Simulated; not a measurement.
# Ba on Al(110), longbridge start, 2x2 cell: work function, bands and core levels, part 4 of 4

Aim: how the adsorbate changes the work function, the valence spectrum and the core levels in Ba on Al(110), longbridge start, 2x2 cell. Spin–orbit coupling is left out of the bands throughout.

DFT, PBE, plane-wave PAW, default files, scalar-relativistic.

So far, work function, upper face (eV): step 2 (the clean face) 3.95; step 3 (relaxation) 1.89.

## (4) Bands by layer (continued)

The broadened DOS, unweighted empty DOS by E, zero at the Fermi level; read off at these points:

```tsv
E (eV)	broadened DOS, unweighted empty DOS (states/eV/cell)
-0.93	9.5e-5
-0.62	0.0208
-0.42	0.275
-0.12	3.17
-0.03	5.09
0.07	7.11
0.38	11.0
0.68	12.5
0.88	13.3
1.18	14.1
1.48	14.2
1.68	13.7
1.98	13.4
2.17	14.0
2.48	14.6
```

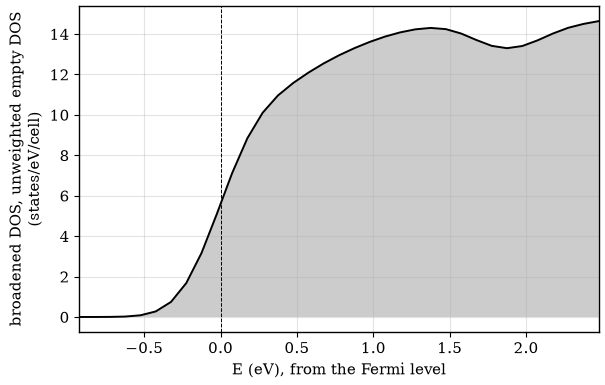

Broadened DOS, unweighted empty DOS, plotted against E.

The spectra weight each projected shell by its atomic cross section (Dirac–Hartree–Slater) and angular factor, for unpolarised light with the analyser at 54.7° from the beam. Broadening, on top of any smearing of the DOS itself: a Gaussian of 0.3 eV and a Lorentzian of 0.1 eV plus 0.05 times the binding energy (full widths), Fermi edge at 77 K. Each atom is damped by exp[−depth/(λ cos θ)], θ = 0° from the normal, λ from the universal curve. Curves are cut 10 eV under the photon energy, above any shell that the free atom's threshold puts out of reach, or at the lower edge of the window: 11.2 eV at 21.2 eV, 30 eV at 150 eV, 30 eV at 1486.7 eV, 30 eV at 5414.7 eV and 30 eV at 5950 eV. A star in tables and legends marks shells that hold the states left over by the projection (1.9 % of the filled ones), a stand-in for orbitals that the files don't project on. Dipole terms alone, which is rough above 3 keV; no background, satellites or final-state effects.

Share of each shell in the spectrum's area (%), by photon energy:

```tsv
shell	21.2 eV	150 eV	1486.7 eV	5414.7 eV	5950 eV
Ba 5s	0.0	7.3	12.3	19.7	20.5
Ba 5p	0.0	18.7	44.7	53.2	53.3
Al 3s	28.1	31.6	31.8	23.4	22.8
Al 3p	25.3	41.1	7.2	1.6	1.4
Ba 5d*	46.4	1.0	3.5	1.5	1.4
```

Cross sections used, in Mb an electron:

```tsv
shell	21.2 eV	150 eV	1486.7 eV	5414.7 eV	5950 eV
Ba 5s	-	0.044	0.0014	1.3e-4	1.1e-4
Ba 5p	-	0.029	0.0014	9.2e-5	7.3e-5
Al 3s	0.15	0.028	3.5e-4	1.3e-5	1.0e-5
Al 3p	0.070	0.018	4.0e-5	4.4e-7	3.1e-7
Ba 5d*	2.4	0.0069	4.6e-4	1.1e-5	8.2e-6
```

Regions along c: top from 12.7 to 19.1 Å, middle from 10.0 to 12.7 Å, bottom from 3.5 to 10.0 Å.

States with weight above 0.08 nearest the zero at X of the zone, within the window kept, -8.0 to 3.3 eV (levels that the program groups as degenerate share a row):

```tsv
E (eV)	weight, total	weight, top	weight, middle	weight, bottom
-2.16	0.89	0.26	0.19	0.45
-0.44	0.61	0.24	0.11	0.25
0.22	0.36	0.09	0.08	0.19
0.60	0.94	0.26	0.26	0.43
0.62	0.14	0.08	0.02	0.04
1.25	0.17	0.16	0.00	0.00
1.80	0.27	0.18	0.03	0.06
2.43	0.50	0.45	0.01	0.02
2.53	0.09	0.09	0.00	0.00
2.75	0.48	0.20	0.08	0.20
```

States with weight above 0.08 nearest the zero at Γ of the zone, within the window kept, -8.0 to 3.3 eV (levels that the program groups as degenerate share a row):

```tsv
E (eV)	weight, total	weight, top	weight, middle	weight, bottom
-1.30	0.93	0.33	0.24	0.37
-1.00	0.96	0.09	0.50	0.37
-0.78	0.97	0.17	0.32	0.49
0.22	0.09	0.07	0.01	0.01
0.47	0.64	0.12	0.16	0.35
0.62	0.72	0.56	0.03	0.06
0.73	0.45	0.12	0.10	0.22
1.25	0.25	0.09	0.07	0.09
1.60	0.76	0.24	0.14	0.28
1.65	0.64	0.21	0.18	0.25
```

States with weight above 0.08 nearest the zero at Y of the zone, within the window kept, -8.0 to 3.3 eV (levels that the program groups as degenerate share a row):

```tsv
E (eV)	weight, total	weight, top	weight, middle	weight, bottom
-1.73	0.88	0.32	0.23	0.33
-0.44	0.29	0.08	0.06	0.16
0.22	0.51	0.20	0.07	0.24
0.47	0.11	0.03	0.02	0.06
1.16	0.92	0.26	0.22	0.45
1.25	0.09	0.04	0.04	0.01
1.63	0.46	0.11	0.23	0.12
1.75	0.87	0.03	0.45	0.38
1.80	0.39	0.12	0.10	0.17
1.89	0.65	0.04	0.32	0.29
```

The largest force component on a free atom is 0.109 eV/Å, so the geometry isn't quite at rest for these settings. At the Fermi level the DOS is 11.64 states/eV a cell, and on the broadened curves Al 3p holds 61 % of the total there.

## (5) Core levels by total-energy differences

XPS shifts tell sites apart. Each chosen atom gets a core hole in a self-consistent pass of its own.

Input file input.yaml:

```yaml
crystal:
  lattice:
    - [8.08, 0.0, 0.0]
    - [0.0, 5.713422792, 0.0]
    - [0.0, 0.0, 22.813422792]
  atoms:
    - { symbol: Ba_h, position: [0.2500020996, 0.0, 0.6633307498] }
    - { symbol: Al, position: [-0.0391579759, 0.0, 0.573136376] }
    - { symbol: Al_h, position: [0.5391555619, 0.0, 0.5731363758] }
    - { symbol: Al_h, position: [0.0124832605, 0.5, 0.5830726641] }
    - { symbol: Al, position: [0.4875139793, 0.5, 0.583074699] }
    - { symbol: Al, position: [0.2500005033, 0.245762182, 0.5186286705] }
    - { symbol: Al, position: [0.7499991816, 0.2670752385, 0.5135901774] }
    - { symbol: Al, position: [0.2500005033, 0.754237818, 0.5186286705] }
    - { symbol: Al, position: [0.7499991816, 0.7329247615, 0.5135901774] }
    - { symbol: Al_h, position: [0.0, 0.0, 0.453974465] }
    - { symbol: Al, position: [0.5, 0.0, 0.453974465] }
    - { symbol: Al, position: [0.0, 0.5, 0.453974465] }
    - { symbol: Al, position: [0.5, 0.5, 0.453974465] }
    - { symbol: Al, position: [0.25, 0.25, 0.391364145] }
    - { symbol: Al, position: [0.75, 0.25, 0.391364145] }
    - { symbol: Al, position: [0.25, 0.75, 0.391364145] }
    - { symbol: Al, position: [0.75, 0.75, 0.391364145] }
    - { symbol: Al, position: [0.0, 0.0, 0.328753825] }
    - { symbol: Al, position: [0.5, 0.0, 0.328753825] }
    - { symbol: Al, position: [0.0, 0.5, 0.328753825] }
    - { symbol: Al, position: [0.5, 0.5, 0.328753825] }
kpoints:
  mp_grid: { grid: [6, 8, 1] }
scf:
  occupations: { method: fermi_dirac, width: 0.05 }
  n_extra_bands: 16
hamiltonian:
  xc: pbe
  pseudopotentials: { kind: paw }
output:
  forces: true
  write_potential: true
  volumetric_format: []
  core_levels:
    shells: { Ba_h: "3d", Al_h: "2p" }
    counted_from: fermi_level
    add_spin: false
efield:
  axis: 3
  dipole_correction: true
```

Started as:

```bash
dft run input.yaml --threads 4 --pin off --max-ram 12288MiB --backend cpu --events-out ev --progress --plain --runs-dir out
```

Numbers of over 12 decimals in the logs are rounded to 6 here.

What it wrote:

```text
[...]
Crystal: 21 atoms, lattice volume = 1053.169 Å³
Basis set: ecut = 420 eV, 20721 PW (Γ), exchange–correlation on 120×80×320 points (8 copies of the dense FFT grid, shifted against one another)
Bands: 51, of which v1, the nominal top of the filled ones, is band 35 counted from 1 (34 counted from 0)
Symmetry: 2 space group operations
[...]
k-points: 20 of 48 (time reversal used)
[...]
SCF iter   1: F=—  HF=-16694.927327 eV  |F-HF|=—  |Δ(HF+E_count)|=         —  Δρ=1.34e-3  dr2=8.57e-2  ethr=1.77e-3  p=0.578 e·Å  D=9.93e-2 V/Å  ΔV_dip=-2.27 eV  dr2_dipole=4.08e-2  V_vac-E_F(+/−)=1.71/3.97 eV  ⟨swp⟩=16.0  Hψ=8366  notcnv=0  defer=9
[...]
SCF iter   8: F=-16694.936564 eV  HF=-16694.936564 eV  |F-HF|=5.59e-9  |Δ(HF+E_count)|=   8.92e-8  Δρ=8.73e-7  dr2=2.56e-8  ethr=1.43e-10  p=0.523 e·Å  D=8.98e-2 V/Å  ΔV_dip=-2.05 eV  dr2_dipole=3.04e-9  V_vac-E_F(+/−)=1.89/3.94 eV  ⟨swp⟩=31.1  Hψ=10346  notcnv=0
SCF 1 converged in 8 iterations: F = -16694.936564 eV  dr2 = 2.56e-8
[...]
── core hole 1/4: 3d of Ba_h 0 ──
── 3d of Ba_h 0: 780.127 eV over the cell without the hole, in 57 iterations ──
── core hole 2/4: 2p of Al_h 2 ──
── 2p of Al_h 2: 72.678 eV over the cell without the hole, in 11 iterations ──
── core hole 3/4: 2p of Al_h 3 ──
── 2p of Al_h 3: 72.960 eV over the cell without the hole, in 11 iterations ──
── core hole 4/4: 2p of Al_h 9 ──
── 2p of Al_h 9: 72.898 eV over the cell without the hole, in 11 iterations ──
SCF converged after 8 iterations
Free energy (F): -16694.936564 eV
[...]
Internal energy: -16694.841958 eV  (E = F + TS)
E sigma→0 (E₀):  -16694.889261 eV
Entropy (-TS):   -0.094607 eV (-4.505 meV/atom)
Fermi energy:    0.998283 eV
Dipole field:    D = 0.089756 V/Å  (p = 0.522398 e·Å, saw-weighted, corrected)
Work function:   Φ+ = 1.8934 eV   Φ− = 3.9413 eV
[...]
--- Forces (eV/Å), atoms counted from 1 ---
  atom   1  Ba_h    -0.00008406     0.00000000    -0.01493074
  atom   2  Al      -0.03913687     0.00000000    -0.10918779
  atom   3  Al_h     0.03925027     0.00000000    -0.10926510
  atom   4  Al_h     0.06034926     0.00000000    -0.05080113
  atom   5  Al      -0.06033523     0.00000000    -0.05086213
  atom   6  Al      -0.00001317     0.01503615    -0.01747838
  atom   7  Al      -0.00000375    -0.01579114    -0.01613410
  atom   8  Al      -0.00001317    -0.01503615    -0.01747838
  atom   9  Al      -0.00000375     0.01579114    -0.01613410
  atom  10  Al_h    -0.04812501     0.00000000    -0.22434940
  atom  11  Al       0.04812200     0.00000000    -0.22437692
  atom  12  Al       0.27384649     0.00000000     0.10032876
  atom  13  Al      -0.27386231     0.00000000     0.10034927
  atom  14  Al       0.00000447    -0.02238999    -0.02905781
  atom  15  Al       0.00000027    -0.12115122    -0.21175060
  atom  16  Al       0.00000447     0.02238999    -0.02905781
  atom  17  Al       0.00000027     0.12115122    -0.21175060
  atom  18  Al      -0.03272917     0.00000000     0.26774220
  atom  19  Al       0.03273079     0.00000000     0.26773812
  atom  20  Al       0.04845035     0.00000000     0.29821804
  atom  21  Al      -0.04845235     0.00000000     0.29821606
  max |Σ_I F_I| component: 2.25e-5 eV/Å
--- Band table (eV; the first three rows and the last of 20) ---
  k-point 0: bands = [... 31 lower, 0.0026, 0.1226, 0.2189, 0.5612, 1.0187, 1.2142, 1.4457, 1.4710, ... 12 higher]
  k-point 1: bands = [... 31 lower, 0.0684, 0.2556, 0.2832, 0.4988, 0.6865, 0.9575, 1.4993, 1.5769, ... 12 higher]
  k-point 2: bands = [... 31 lower, 0.3331, 0.4599, 0.5605, 0.9012, 0.9068, 1.2131, 1.2534, 1.4343, ... 12 higher]
  k-point 19: bands = [... 31 lower, 0.3262, 0.5915, 0.8240, 0.8486, 0.8871, 1.6058, 1.8745, 1.9239, ... 12 higher]
--- Core levels from the Fermi level (as output.core_levels.counted_from types it; a hole's nearest image at 5.7 Å) ---
  the holes have no spin, as output.core_levels.add_spin types it
  atom         alike  shell      binding/eV   shift/eV difference/eV images/eV   SCF
  Ba_h 0           1     3d         780.127     +0.000       780.127         –    57
  Al_h 2           1     2p          72.678     +0.000        72.678         –    11
  Al_h 3           1     2p          72.960     +0.283        72.960         –    11
  Al_h 9           1     2p          72.898     +0.220        72.898         –    11
  the dataset of Ba_h with a 3d hole: scattering error 0.002 eV; free atom: scalar-relativistic, large and small components
  the two lines of Ba_h's 3d: 3d3/2 +9.156 eV and 3d5/2 -6.104 eV off its levels, 2 : 3 in strength
  the dataset of Al_h with a 2p hole: scattering error 0.001 eV (0.004 eV in the local channel); free atom: scalar-relativistic, large and small components
  the two lines of Al_h's 2p: 2p1/2 +0.276 eV and 2p3/2 -0.138 eV off its levels, 1 : 2 in strength
```

It took 3 min on 4 threads of Intel Xeon 6975P-C (Granite Rapids), shared host; peak memory 2.2 GiB; 11 min of CPU time.

Numbers from this step:

| Quantity | Value |
| --- | --- |
| symmetry operations | 2 |

Levels are total-energy differences with one electron taken from the core. The electron goes to the Fermi level, so the difference is a binding energy from E_F. The hole's nearest image is 5.7 Å away, and the holes carry no spin, so absolute levels are rough.

```tsv
atom	region	shell	level (eV)	shift (eV)	potential at nucleus, shift (V)	j lines (eV)	doubts
Ba1	adsorbate	3d	780.13	-	+0.00	789.28 / 774.02	-
Al3	layer 1	2p	72.68	-0.22	-0.29	72.95 / 72.54	-
Al4	layer 1	2p	72.96	+0.06	+0.25	73.24 / 72.82	-
Al10	layer 3	2p	72.90	+0.00	+0.00	73.17 / 72.76	-
```

Levels of p, d and f shells are means over their two j lines, weighted by degeneracy; the splitting comes from the atom's own solve. Shifts count from the last listed atom of each element. A higher potential at the nucleus binds core electrons more tightly, so that column is a rough initial-state shift.

The Al 2p lines of the listed atoms alone (other atoms of the cell aren't counted), as Gaussians 0.3 eV wide, no depth weighting. The intensity by Al 2p level; read off at these points:

```tsv
Al 2p level (eV)	intensity (%)
72.000	0.00554
72.250	3.30
72.500	48.4
72.750	97.2
72.788	100.0
73.000	56.4
73.250	41.3
73.500	3.40
73.750	0.00742
```

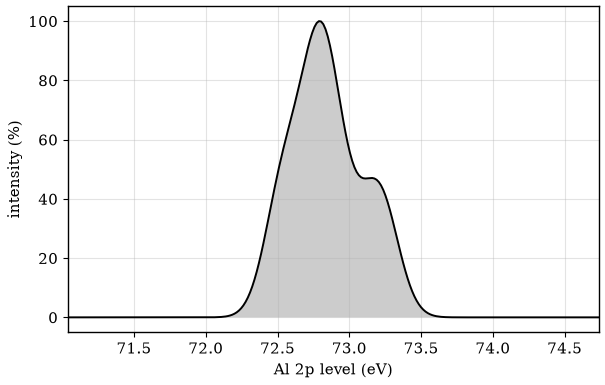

Intensity, plotted against Al 2p level.

## (6) Results

```yaml
work_function: 1.89 eV (other face 3.94 eV)
change_from_the_clean_face: -2.06 eV
al_core_shifts_among_the_listed_atoms_from_the_last_listed_one: -0.22 to +0.06 eV
```

The Fermi level of Ba on Al(110), longbridge start, 2x2 cell lies 1.89 eV (other face 3.94 eV) below the vacuum, a change of -2.06 eV from the clean face. The sign fits the charge transfer: Ba is less electronegative than the metal and gives charge to it, a dipole that lowers the barrier. Only the strongest levels a point were stored, too few to count surface states. After relaxation Ba1 stands 1.94 Å above the top layer, bonded to 4 Al atoms at 3.11 to 3.59 Å. The bare lower face differs from the lower face of the clean 1×1 slab by 0.00 eV, a measure of the error from mesh and slab. Core shifts: Al -0.22 to +0.06 eV. Among the sites run, the most bound Al 2p level is that of Al4 (layer 1), bonded to 7 Al; the least bound, 0.28 eV shallower, that of Al3 (layer 1), bonded to 7 Al and 1 Ba. At 21.2 eV the valence spectrum has its highest listed peaks within 10.8 eV at 0.2 eV (Ba 5d*), 0.8 eV (Ba 5d*) and 2.0 eV (Ba 5d*). At 1486.7 eV the valence spectrum has its highest listed peaks within 13 eV at 0.2 eV (Al 3s), 0.9 eV (Al 3s), 2.1 eV (Al 3s), 3.3 eV (Al 3s) and 4.8 eV (Al 3s), and the deeper Ba 5p line at 14.2 eV is higher still (without the spin–orbit splitting that a measurement shows). The shell named is the one with most of the intensity, cross sections included, not always the one with most states there. Spin–orbit coupling is left out, which matters for the heavy atoms here. The slab's own atoms span 5.8 Å, so bulk bands appear as a few quantum-well levels, and states of the two faces can mix. The program warns of density or levels in the vacuum in some of these runs, so vacuum levels and energy differences can be a little off.

[Logs are printed without paths, hosts, clocks, repeated set-up lines and the standing remarks that a program may print on its own settings, such as how far it seeks lower states.]

[Hosts, paths, dates, database ids (printed as entryN), source tags and the programs' standing remarks are cut or masked in the printed files.]

[Maps of the electrostatic potential energy from the program leave out the sawtooth potential of an applied field or a dipole correction, so their vacuum need not be flat; work functions include it.]
